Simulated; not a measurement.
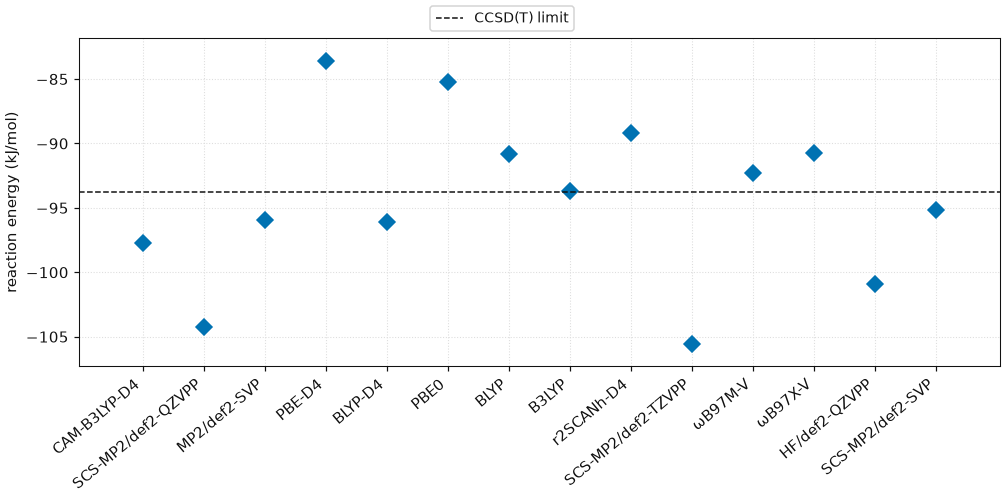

Electronic reaction energy of C₂H₇AlBF (CC(F)[BH][AlH2]) + C₃H₉N (CCNC) → C₃H₁₀AlN (CC[N](C)[AlH2]) + C₂H₆BF (BC(C)F) (SMILES in brackets) at several levels (functionals in def2-TZVPP unless a basis is named), isolated molecules at PBE0-D4 triple-zeta geometries, minima by their frequencies, no zero-point or thermal terms. The line is frozen-core CCSD(T) at the basis limit (MP2 extrapolated from triple and quadruple zeta, plus CCSD(T) less MP2 in a smaller set). No dispersion term is added to PBE0, BLYP and B3LYP. The distance of SCS-MP2/def2-QZVPP, MP2/def2-SVP, SCS-MP2/def2-TZVPP and SCS-MP2/def2-SVP to the limit includes basis error.

**Which level comes closest to the line (CCSD(T) limit), and which misses most?**

Closest B3LYP (−93.7 kJ/mol), against −93.8 kJ/mol; farthest SCS-MP2/def2-TZVPP (−105.5 kJ/mol).

**Give the values.**

```
             level  kJ/mol  less CCSD(T) limit
      CAM-B3LYP-D4   −97.7                −4.0
SCS-MP2/def2-QZVPP  −104.3               −10.5
      MP2/def2-SVP   −96.0                −2.2
            PBE-D4   −83.6                10.2
           BLYP-D4   −96.1                −2.4
              PBE0   −85.3                 8.5
              BLYP   −90.8                 2.9
             B3LYP   −93.7                 0.1
        r2SCANh-D4   −89.2                 4.6
SCS-MP2/def2-TZVPP  −105.5               −11.8
           ωB97M-V   −92.3                 1.5
           ωB97X-V   −90.8                 3.0
     HF/def2-QZVPP  −100.9                −7.2
  SCS-MP2/def2-SVP   −95.2                −1.4
     CCSD(T) limit   −93.8                 0.0
```

Caveats: one conformer of each flexible molecule.
